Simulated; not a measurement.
A series of calculations on CH7BO

## 1. Relaxation

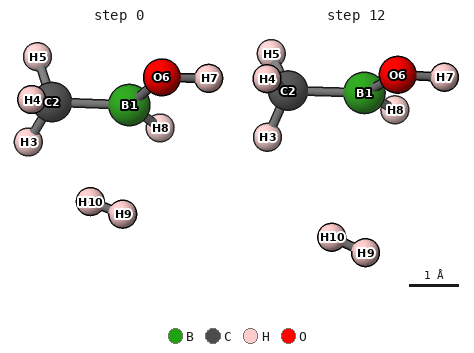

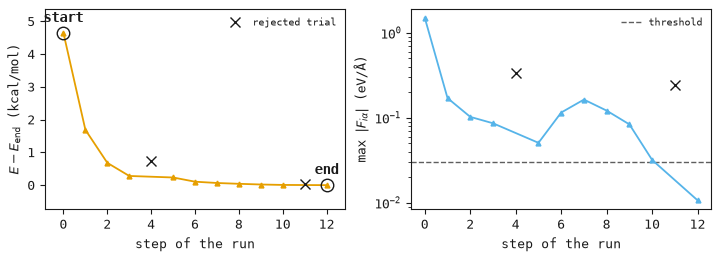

First and last geometry of a relaxation of CH7BO, with the history of the run. Style: ball-and-stick. Shown at a tilt.

The run was meant to prepare an end point of a later path (reaction) calculation, from a guessed geometry; whether the relaxed structure still is that end point isn't judged here.

These are results of RKS B3LYP-D4/def2-SVP, not measurements. Set-up: no spin polarisation; force threshold 0.03 eV/Å; at most 50 steps.

Question: Did the run converge, and what did it change?

Answer: It converged. After 10 accepted moves (12 points after the start) the energy has fallen by 4.64 kcal/mol. The largest force component goes from 1.5 to 0.011 eV/Å. The line search rejected the trial steps at points 4, 11 of the run, counted from 0. The largest move after the best rigid fit is that of H9, 0.82 Å. By element the largest moves are H 0.82 Å, B 0.26 Å, C 0.24 Å, O 0.06 Å. Among the contacts that change: H9–H10 0.717 → 0.760 Å, B1–C2 1.587 → 1.567 Å, B1–H8 1.212 → 1.218 Å. Among the angles between lasting bonds that change: B1–C2–H3 114.6° → 110.8°. Among other motions, groups turn about B1–C2 by about 20°.

Limits of the set-up: the start holds two separate molecules, 2.2 Å apart at their closest, whose relative position is a soft coordinate.

## 2. Relaxation

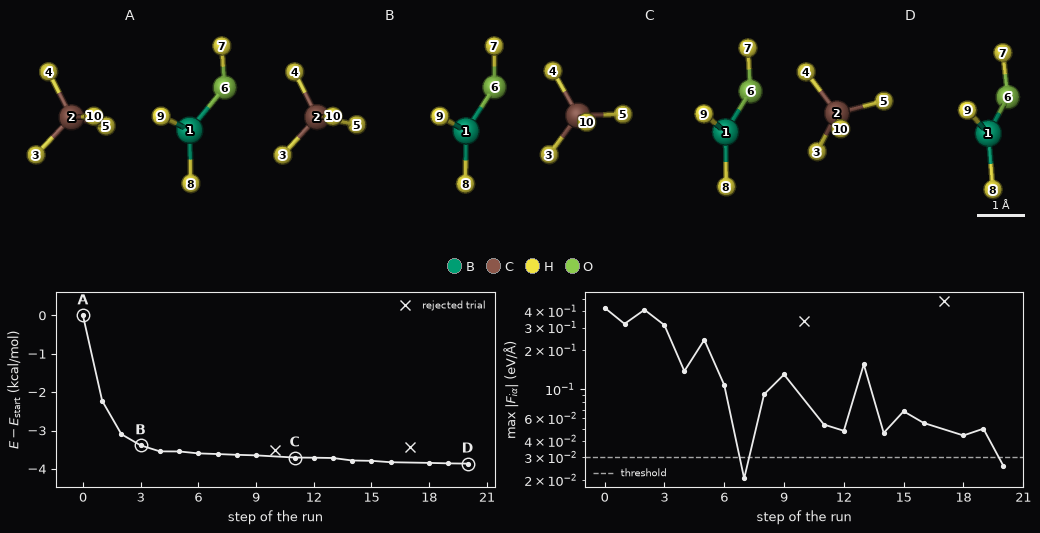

Frames of a relaxation of CH₇BO, marked on the history of the run. Style: ball-and-stick. Shown at a tilt.

The run was meant to prepare an end point of a later path (reaction) calculation, from a guessed geometry; whether the relaxed structure still is that end point isn't judged here.

Method: RKS B3LYP-D4/def2-SVP. (no spin polarisation; force threshold 0.03 eV/Å; at most 50 steps)

What happens along the run?

The largest move after the best rigid fit is that of H10, 0.76 Å. By element the largest moves are H 0.76 Å, B 0.47 Å, C 0.34 Å, O 0.25 Å. Near-neighbour distances that change, for instance: B1–H9 1.197 → 1.212 Å, C2–H10 1.107 → 1.100 Å. Over 18 accepted moves (20 points after the start) the energy falls by 3.86 kcal/mol. Largest force component: 0.43 eV/Å at the start, 0.026 eV/Å at the end. The line search rejected the trial steps at points 10, 17 of the run, counted from 0. The forces were under the threshold at step 7 (counted from 0), but the run went on from there. The run took 52 s on 1 thread of Arm Neoverse V1, with other jobs on the host, peak memory 0.13 GiB. From step 0 to 3: H atoms move most (0.45 Å), energy −3.39 kcal/mol. From step 3 to 11: H5 moves most (0.30 Å), energy −0.32 kcal/mol. From step 11 to 20: H5 moves most (0.32 Å), energy −0.16 kcal/mol.

```json
{"step": "0", "E − E(0), kcal/mol": "0.00", "largest force component, eV/Å": "0.4261", "note": ""}
{"step": "1", "E − E(0), kcal/mol": "-2.23", "largest force component, eV/Å": "0.3201", "note": ""}
{"step": "2", "E − E(0), kcal/mol": "-3.10", "largest force component, eV/Å": "0.4110", "note": ""}
{"step": "3", "E − E(0), kcal/mol": "-3.39", "largest force component, eV/Å": "0.3130", "note": ""}
{"step": "4", "E − E(0), kcal/mol": "-3.54", "largest force component, eV/Å": "0.1384", "note": ""}
{"step": "5", "E − E(0), kcal/mol": "-3.55", "largest force component, eV/Å": "0.2411", "note": ""}
{"step": "6", "E − E(0), kcal/mol": "-3.60", "largest force component, eV/Å": "0.1083", "note": ""}
{"step": "7", "E − E(0), kcal/mol": "-3.61", "largest force component, eV/Å": "0.0206", "note": ""}
{"step": "8", "E − E(0), kcal/mol": "-3.63", "largest force component, eV/Å": "0.0917", "note": ""}
{"step": "9", "E − E(0), kcal/mol": "-3.65", "largest force component, eV/Å": "0.1304", "note": ""}
{"step": "10", "E − E(0), kcal/mol": "-3.51", "largest force component, eV/Å": "0.3343", "note": "rejected"}
{"step": "11", "E − E(0), kcal/mol": "-3.70", "largest force component, eV/Å": "0.0537", "note": ""}
{"step": "12", "E − E(0), kcal/mol": "-3.71", "largest force component, eV/Å": "0.0480", "note": ""}
{"step": "13", "E − E(0), kcal/mol": "-3.72", "largest force component, eV/Å": "0.1560", "note": ""}
{"step": "14", "E − E(0), kcal/mol": "-3.78", "largest force component, eV/Å": "0.0462", "note": ""}
{"step": "15", "E − E(0), kcal/mol": "-3.79", "largest force component, eV/Å": "0.0679", "note": ""}
{"step": "16", "E − E(0), kcal/mol": "-3.83", "largest force component, eV/Å": "0.0553", "note": ""}
{"step": "17", "E − E(0), kcal/mol": "-3.43", "largest force component, eV/Å": "0.4833", "note": "rejected"}
{"step": "18", "E − E(0), kcal/mol": "-3.84", "largest force component, eV/Å": "0.0442", "note": ""}
{"step": "19", "E − E(0), kcal/mol": "-3.86", "largest force component, eV/Å": "0.0499", "note": ""}
{"step": "20", "E − E(0), kcal/mol": "-3.86", "largest force component, eV/Å": "0.0259", "note": ""}
```

## 3. Path

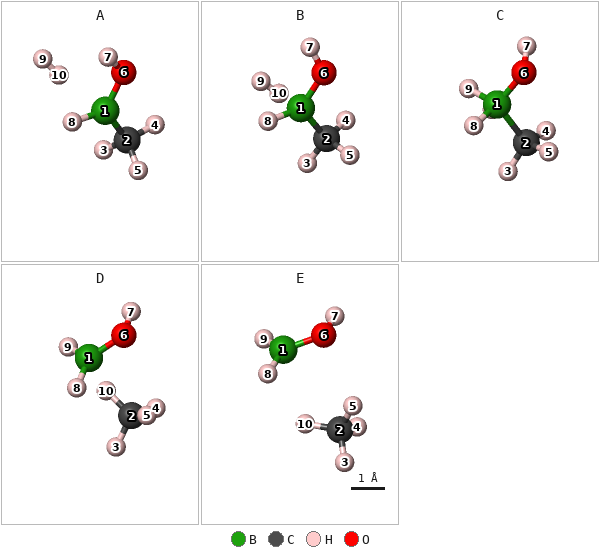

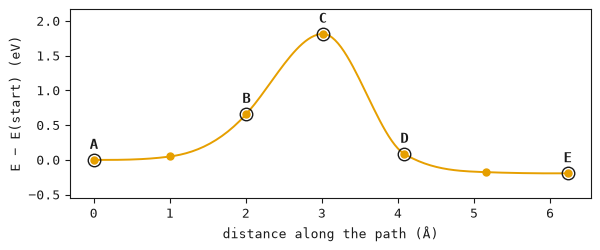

NEB run on CH7BO, made up at the start of CH₅BO and H₂. Images are numbered from 0 (start) to 6 (end). Frames A to E are images 0, 2, 3, 4, 6. The picture is a ball-and-stick view, seen from a free direction.

Computed with an electronic-structure code, RKS B3LYP-D4/def2-SVP. Settings: 5 movable images; climbing image; force threshold 0.05 eV/Å; iteration limit 60; starting path through a guess of the saddle point.

Q: What happens along the path, and what is the barrier?

A: The highest point, image 3, lies 1.82 eV above the start and 2.01 eV above the end; the end is at −0.19 eV relative to the start. Breaking: B1–C2 (1.57 → 1.78 at the top → 3.60 Å), H9–H10 (0.76 → 1.05 at the top → 3.12 Å). Forming: B1–H9 (3.45 → 1.35 at the top → 1.21 Å), C2–H10 (3.31 → 1.50 at the top → 1.10 Å). The band converged in 10 iterations. The largest component of the band force went from 17 to 0.033 eV/Å. The climbing image converged on the top of the path. Its vibrational analysis gives 2 imaginary modes over 30i cm⁻¹, so it isn't confirmed as a transition state.

Limits of the set-up: the start holds two separate molecules, 2.8 Å apart at their closest, whose relative position is a soft coordinate.
